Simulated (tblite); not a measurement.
# Geometry relaxation of C$_{2}$H$_{7}$F$_{3}$OSi$_{2}$ (part 4 of 4)

The same run, continued: C$_{2}$H$_{7}$F$_{3}$OSi$_{2}$; GFN2-xTB geometry optimisation, gas phase (tblite 0.8.0). 

**Trajectory as extended XYZ, continued**
```
15
Properties=species:S:1:pos:R:3:forces:R:3 step=102 energy=-807.87972
C    -1.0656    1.8287   -0.4489    0.0050   0.0090  -0.0020
Si   -0.3169    0.1343   -0.8126    0.0040   0.0010  -0.0090
O     1.1279   -0.0257   -0.1367    0.0090   0.0160  -0.0110
Si    2.4112   -0.4665    0.7854   -0.0100  -0.0070   0.0040
C    -1.4000   -1.2353    0.0591   -0.0140   0.0100  -0.0070
F    -1.6100   -0.9991    1.3728    0.0020   0.0110  -0.0210
F    -2.6256   -1.3944   -0.4857    0.0060   0.0150   0.0130
F    -0.8120   -2.4491   -0.0037   -0.0090  -0.0100   0.0070
H    -2.0652    1.9269   -0.8606   -0.0210  -0.0250   0.0040
H    -1.1250    2.0202    0.6207   -0.0050  -0.0140  -0.0040
H    -0.4527    2.6095   -0.8898    0.0010   0.0040   0.0150
H    -0.2278   -0.2688   -2.2112    0.0070  -0.0090   0.0070
H     2.7490   -1.8305    0.3971    0.0110  -0.0070  -0.0080
H     3.4257    0.5173    0.4159    0.0060  -0.0060   0.0090
H     1.9826   -0.3595    2.1763    0.0090   0.0100   0.0040
15
Properties=species:S:1:pos:R:3:forces:R:3 step=104 energy=-807.88013
C    -1.0666    1.8265   -0.4496   -0.0060  -0.0090   0.0160
Si   -0.3152    0.1344   -0.8192   -0.0040   0.0030  -0.0100
O     1.1297   -0.0304   -0.1444    0.0010   0.0200  -0.0140
Si    2.4080   -0.4688    0.7850    0.0030   0.0120   0.0250
C    -1.3984   -1.2317    0.0580    0.0000   0.0130  -0.0130
F    -1.6013   -0.9902    1.3712    0.0040   0.0170   0.0070
F    -2.6269   -1.3933   -0.4778   -0.0060   0.0140  -0.0080
F    -0.8101   -2.4453   -0.0028   -0.0090  -0.0250   0.0040
H    -2.0677    1.9250   -0.8592    0.0020  -0.0240   0.0100
H    -1.1245    2.0084    0.6221   -0.0140  -0.0040  -0.0110
H    -0.4553    2.6113   -0.8839    0.0040   0.0150   0.0030
H    -0.2236   -0.2672   -2.2176    0.0020  -0.0120   0.0040
H     2.7486   -1.8331    0.4001    0.0100  -0.0050  -0.0070
H     3.4222    0.5181    0.4205    0.0040  -0.0160   0.0060
H     1.9767   -0.3557    2.1756    0.0080   0.0020  -0.0130
15
Properties=species:S:1:pos:R:3:forces:R:3 step=106 energy=-807.88076
C    -1.0718    1.8233   -0.4527   -0.0090  -0.0190   0.0210
Si   -0.3100    0.1360   -0.8234   -0.0020   0.0000  -0.0050
O     1.1349   -0.0373   -0.1504   -0.0010   0.0320  -0.0060
Si    2.4087   -0.4735    0.7865    0.0190   0.0160   0.0140
C    -1.3953   -1.2257    0.0593    0.0180   0.0010  -0.0140
F    -1.5869   -0.9808    1.3736    0.0080   0.0230   0.0200
F    -2.6290   -1.3786   -0.4657   -0.0160   0.0050  -0.0230
F    -0.8159   -2.4443   -0.0023   -0.0180  -0.0060  -0.0050
H    -2.0699    1.9136   -0.8723    0.0120  -0.0100   0.0090
H    -1.1446    1.9951    0.6195   -0.0130   0.0050   0.0020
H    -0.4630    2.6181   -0.8726   -0.0010   0.0000  -0.0020
H    -0.2166   -0.2583   -2.2233   -0.0010  -0.0240   0.0010
H     2.7515   -1.8369    0.3995    0.0030   0.0000   0.0040
H     3.4259    0.5120    0.4256    0.0010  -0.0160   0.0030
H     1.9776   -0.3546    2.1768    0.0000  -0.0070  -0.0190
15
Properties=species:S:1:pos:R:3:forces:R:3 step=108 energy=-807.88119
C    -1.0753    1.8214   -0.4536   -0.0040  -0.0110   0.0010
Si   -0.3062    0.1370   -0.8210    0.0120  -0.0090  -0.0030
O     1.1399   -0.0362   -0.1504    0.0050   0.0350   0.0040
Si    2.4129   -0.4745    0.7874    0.0180  -0.0060  -0.0170
C    -1.3942   -1.2229    0.0618    0.0080  -0.0050  -0.0040
F    -1.5859   -0.9804    1.3771    0.0160   0.0240   0.0010
F    -2.6288   -1.3635   -0.4649   -0.0150  -0.0040  -0.0200
F    -0.8249   -2.4464   -0.0022   -0.0220   0.0140  -0.0090
H    -2.0701    1.9034   -0.8822    0.0010   0.0010   0.0040
H    -1.1611    1.9924    0.6172   -0.0040   0.0100   0.0160
H    -0.4689    2.6213   -0.8691   -0.0100  -0.0190   0.0110
H    -0.2143   -0.2558   -2.2215   -0.0010  -0.0270   0.0040
H     2.7552   -1.8372    0.3955   -0.0030   0.0030   0.0120
H     3.4353    0.5050    0.4278    0.0050   0.0030  -0.0010
H     1.9822   -0.3556    2.1764   -0.0080  -0.0070   0.0010
15
Properties=species:S:1:pos:R:3:forces:R:3 step=111 energy=-807.88237
C    -1.0819    1.8146   -0.4517    0.0000   0.0010  -0.0130
Si   -0.2981    0.1366   -0.8173    0.0160  -0.0060   0.0040
O     1.1509   -0.0164   -0.1473    0.0130   0.0070   0.0120
Si    2.4231   -0.4740    0.7842   -0.0100  -0.0160  -0.0230
C    -1.3962   -1.2161    0.0625   -0.0350   0.0030   0.0090
F    -1.5953   -0.9741    1.3778    0.0240   0.0090  -0.0350
F    -2.6295   -1.3378   -0.4753    0.0000   0.0020   0.0020
F    -0.8462   -2.4471   -0.0027    0.0040   0.0000   0.0040
H    -2.0758    1.8868   -0.8843    0.0020   0.0040   0.0000
H    -1.1752    1.9849    0.6188    0.0060   0.0030   0.0100
H    -0.4810    2.6200   -0.8648   -0.0160  -0.0190   0.0150
H    -0.2049   -0.2742   -2.2127    0.0020  -0.0080  -0.0010
H     2.7602   -1.8365    0.3860   -0.0160   0.0060   0.0140
H     3.4553    0.4954    0.4335    0.0200   0.0300  -0.0190
H     1.9902   -0.3543    2.1714   -0.0090  -0.0170   0.0220
15
Properties=species:S:1:pos:R:3:forces:R:3 step=113 energy=-807.88280
C    -1.0859    1.8111   -0.4522   -0.0020  -0.0010   0.0100
Si   -0.2948    0.1362   -0.8180    0.0000   0.0020   0.0050
O     1.1507   -0.0084   -0.1387    0.0070  -0.0030   0.0060
Si    2.4262   -0.4757    0.7832   -0.0100   0.0140   0.0070
C    -1.3991   -1.2126    0.0595   -0.0120   0.0000  -0.0050
F    -1.5935   -0.9657    1.3738    0.0050   0.0030  -0.0130
F    -2.6332   -1.3327   -0.4767    0.0040   0.0100   0.0090
F    -0.8527   -2.4453   -0.0035    0.0060  -0.0100   0.0050
H    -2.0798    1.8832   -0.8852    0.0100  -0.0040   0.0040
H    -1.1787    1.9791    0.6194   -0.0030  -0.0070  -0.0070
H    -0.4867    2.6191   -0.8605   -0.0010   0.0010  -0.0060
H    -0.1919   -0.2823   -2.2101    0.0000   0.0000  -0.0090
H     2.7578   -1.8382    0.3813   -0.0150   0.0050   0.0110
H     3.4574    0.4958    0.4321    0.0170   0.0140  -0.0210
H     1.9997   -0.3555    2.1736   -0.0040  -0.0260   0.0030
15
Properties=species:S:1:pos:R:3:forces:R:3 step=115 energy=-807.88301
C    -1.0890    1.8102   -0.4538    0.0030   0.0030   0.0110
Si   -0.2933    0.1368   -0.8156   -0.0010   0.0020  -0.0020
O     1.1471   -0.0060   -0.1256    0.0000   0.0010   0.0010
Si    2.4291   -0.4769    0.7845    0.0030   0.0240   0.0090
C    -1.4013   -1.2115    0.0576    0.0140  -0.0050  -0.0070
F    -1.5908   -0.9625    1.3718   -0.0100   0.0000   0.0030
F    -2.6366   -1.3292   -0.4757    0.0090   0.0050   0.0110
F    -0.8561   -2.4454   -0.0047   -0.0080   0.0010  -0.0020
H    -2.0802    1.8803   -0.8927   -0.0020  -0.0050   0.0030
H    -1.1880    1.9785    0.6172   -0.0040  -0.0100  -0.0070
H    -0.4900    2.6197   -0.8590    0.0060   0.0040  -0.0080
H    -0.1812   -0.2811   -2.2073   -0.0020   0.0000  -0.0070
H     2.7547   -1.8390    0.3767   -0.0090   0.0040   0.0110
H     3.4582    0.4957    0.4257    0.0050  -0.0020  -0.0110
H     2.0131   -0.3616    2.1788   -0.0020  -0.0220  -0.0050
15
Properties=species:S:1:pos:R:3:forces:R:3 step=118 energy=-807.88322
C    -1.0918    1.8084   -0.4545    0.0030   0.0040  -0.0130
Si   -0.2903    0.1373   -0.8130    0.0010   0.0020  -0.0070
O     1.1474   -0.0013   -0.1171   -0.0020   0.0070  -0.0030
Si    2.4333   -0.4750    0.7856    0.0080   0.0010  -0.0030
C    -1.4015   -1.2096    0.0573    0.0050   0.0030   0.0090
F    -1.5903   -0.9602    1.3720   -0.0020  -0.0050  -0.0010
F    -2.6380   -1.3198   -0.4748    0.0060  -0.0020   0.0020
F    -0.8629   -2.4460   -0.0061   -0.0080   0.0000  -0.0010
H    -2.0803    1.8731   -0.9001   -0.0070   0.0020   0.0000
H    -1.2005    1.9758    0.6154    0.0070  -0.0030  -0.0010
H    -0.4935    2.6200   -0.8578   -0.0040  -0.0050   0.0090
H    -0.1742   -0.2807   -2.2048   -0.0010   0.0010   0.0000
H     2.7519   -1.8378    0.3744   -0.0020   0.0000   0.0060
H     3.4645    0.4933    0.4204   -0.0040  -0.0010  -0.0020
H     2.0219   -0.3696    2.1812    0.0000  -0.0050   0.0060
15
Properties=species:S:1:pos:R:3:forces:R:3 step=120 energy=-807.88327
C    -1.0909    1.8074   -0.4540   -0.0050   0.0000  -0.0070
Si   -0.2899    0.1369   -0.8166   -0.0020   0.0020   0.0000
O     1.1501   -0.0010   -0.1248    0.0000   0.0060  -0.0010
Si    2.4318   -0.4733    0.7850   -0.0040  -0.0040   0.0020
C    -1.3996   -1.2089    0.0577   -0.0050   0.0010   0.0060
F    -1.5874   -0.9583    1.3723    0.0040  -0.0040  -0.0010
F    -2.6368   -1.3196   -0.4726    0.0030   0.0030  -0.0020
F    -0.8624   -2.4457   -0.0054    0.0010  -0.0040   0.0020
H    -2.0808    1.8735   -0.8968    0.0060   0.0030   0.0010
H    -1.1970    1.9716    0.6168    0.0060  -0.0020  -0.0040
H    -0.4927    2.6197   -0.8557   -0.0070  -0.0020   0.0050
H    -0.1775   -0.2821   -2.2082    0.0000   0.0010  -0.0020
H     2.7505   -1.8373    0.3784    0.0010  -0.0030   0.0020
H     3.4644    0.4940    0.4231   -0.0020   0.0030  -0.0020
H     2.0138   -0.3688    2.1791    0.0020  -0.0010   0.0020
```

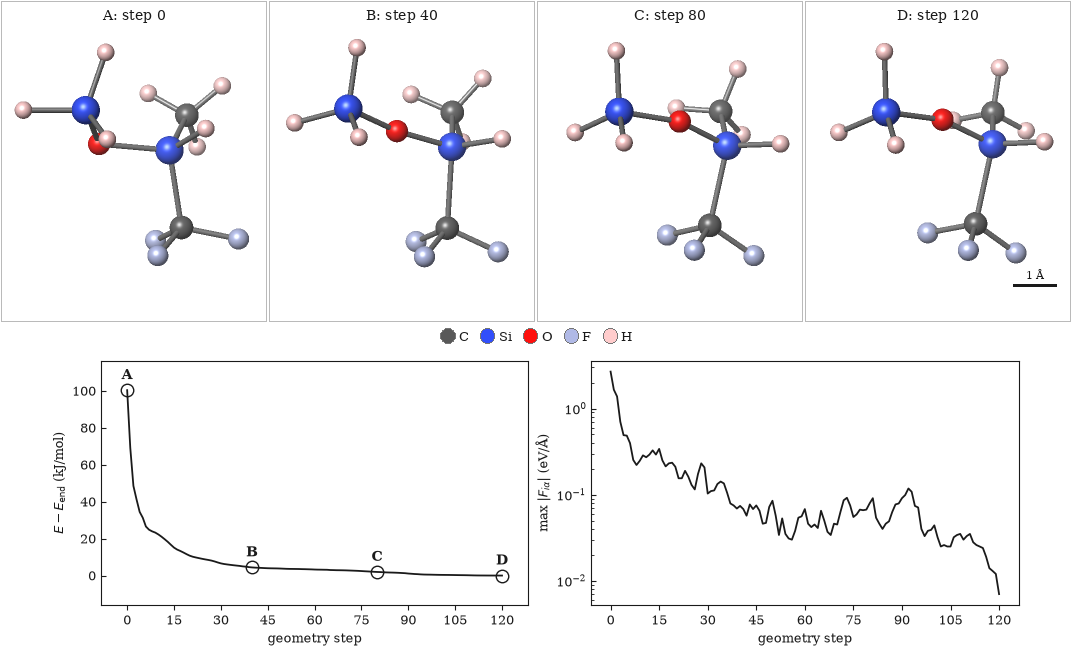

Figure 1. Frames of the relaxation (ball-and-stick view, seen at a tilt) above the curves, on which the letters mark them (steps are counted from 0).

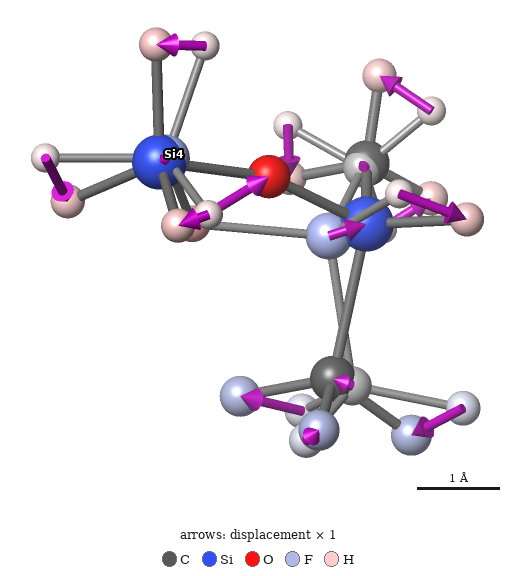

Figure 2. Start (faint) and end (solid) with the displacements as pink arrows, at true length (ball-and-stick view, seen at a tilt). The two geometries are laid on each other by the best rigid fit. Over 120 geometry steps the energy falls by 100.4 kJ/mol. Largest force component: 2.7 eV/Å at the start, 0.007 eV/Å at the end. The atom that moves furthest after the best rigid fit is O3 (1.24 Å). Largest moves by element: O 1.24 Å, H 1.07 Å, F 0.99 Å, Si 0.48 Å, C 0.27 Å. Among the contacts that change: Si2–O3 1.721 → 1.603 Å, Si2–C5 1.880 → 1.951 Å, O3–Si4 1.692 → 1.641 Å, C5–F6 1.387 → 1.351 Å. Among the angles that change: Si2–O3–Si4 114.0° → 164.8°, O3–Si4–H14 114.3° → 103.0°, C1–Si2–H12 109.4° → 118.1°. (Atoms are counted from 1 in the order of the input.)

This output came from the following input.

**The input**
```
{"job": {"kind": "relax", "xc": "GFN2-xTB", "basis": "xTB"}, "charge": 0, "multiplicity": 1}
C     -1.041400     1.711100    -0.428000
Si    -0.225300     0.037400    -0.349900
O      0.759900    -0.108300     1.053200
Si     2.391500    -0.406900     0.720500
C     -1.616000    -1.206000    -0.114200
F     -2.422600    -0.697300     0.893500
F     -2.391300    -1.305000    -1.266000
F     -1.036300    -2.406500     0.231600
H     -2.137000     1.628800    -0.242200
H     -0.650300     2.327400     0.417500
H     -0.863800     2.192300    -1.401300
H      0.498300    -0.204600    -1.586700
H      2.628500    -1.678600     0.040300
H      3.050200     0.643000    -0.040400
H      3.051300    -0.518800     2.050200
```

The first line tells a small driver script what to run in tblite; the rest is the geometry in Å.

Run as:
```bash
OMP_NUM_THREADS=1 python <driver script> task.json out
```

**Summary**

| quantity | value |
| --- | --- |
| outcome | converged |
| total energy | −807.8833 eV |
| hardware | 1 CPU thread, shared host |
| wall time | 0.78 s |
| peak memory | 0.18 GiB |

Hardware: one thread of Arm Neoverse V2. The machine was shared with other jobs.
